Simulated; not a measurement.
## Single-point calculation, with input and output: CH$_{2}$OSeSi

The run: single-point calculation of CH$_{2}$OSeSi, SMILES [C][Se].O=[SiH2]. Method and program: r2SCAN50/6-31G*, RKS.

The geometry comes from this level: GFN2-xTB.

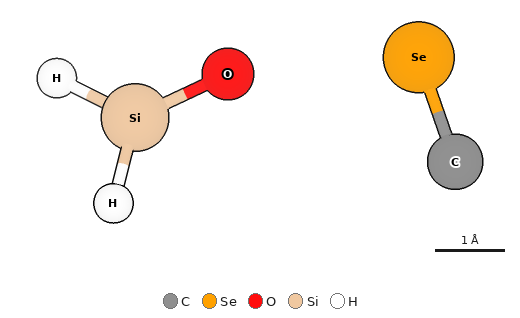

The input geometry (ball-and-stick view, seen at a tilt). Bond lengths as drawn: C–Se 1.65 Å, H–Si 1.45 to 1.46 Å and O–Si 1.51 Å.

## The input
```yaml
crystal:
  periodic: [false, false, false]
  atoms:
    - {symbol: C, position_ang: [1.351850, -2.056840, -2.241710]}
    - {symbol: Se, position_ang: [1.830850, -2.067140, -0.659180]}
    - {symbol: O, position_ang: [0.219530, -0.109720, 0.568840]}
    - {symbol: Si, position_ang: [-0.780780, 1.007690, 0.720600]}
    - {symbol: H, position_ang: [-1.900810, 1.233730, -0.178760]}
    - {symbol: H, position_ang: [-0.720630, 1.992270, 1.790200]}
basis:
  gaussian:
    orbitals: "6-31G*"
hamiltonian:
  xc: {name: r2SCAN50}
```

Launch command:
```bash
dft run run.yaml --threads 1 --pin off --max-ram 2610MiB --events-out events.jsonl --progress --plain --runs-dir runs
```

## Log
```
Functional definition: r2SCAN50
  name "r2SCAN50"
  parameter a = 0.5
  parameter k0 = 0.174
  parameter k1 = 0.065
  parameter a1 = 4.9479
  exchange = (1 - a)*r2scan_x(k0 = k0, k1 = k1, a1 = a1) + a*exact_x
  correlation = r2scan_c
828 factors; integrals over basis functions are off by at most 8.7e-4 eV
mean field evaluation 1: about -76321.1450 eV, gradient 5.2e1 eV
mean field evaluation 2: about -76306.3069 eV, gradient 9.9e1 eV
mean field evaluation 4: about -76326.4048 eV, gradient 8.8e0 eV
mean field evaluation 8: about -76326.8597 eV, gradient 3.9e-1 eV
mean field evaluation 16: about -76326.8602 eV, gradient 1.1e-4 eV
mean field -76326.86020030 eV, -2804.9603761570 hartree, gradient 9.5e-6 eV, S^2 0.000000; 0 other end points of the search recorded, 0 dependent functions left out
reference -76326.86020687 eV, -2804.9603763985 hartree; 32, 32 occupied and 56, 56 virtual orbitals, 828 factors
Total energy: -76326.86020687 eV, -2804.9603763985 hartree
```

## Key numbers

| quantity | value |
| --- | --- |
| outcome | converged |
| total energy | −2804.960376 hartree |
| basis functions | 88 |
| SCF solution under orbital rotations | stable |
| hardware | 1 thread of Intel Xeon @ 2.70GHz, 189 GiB of memory available, shared host |
| wall time | 4.8 s |
| peak memory | 0.19 GiB |
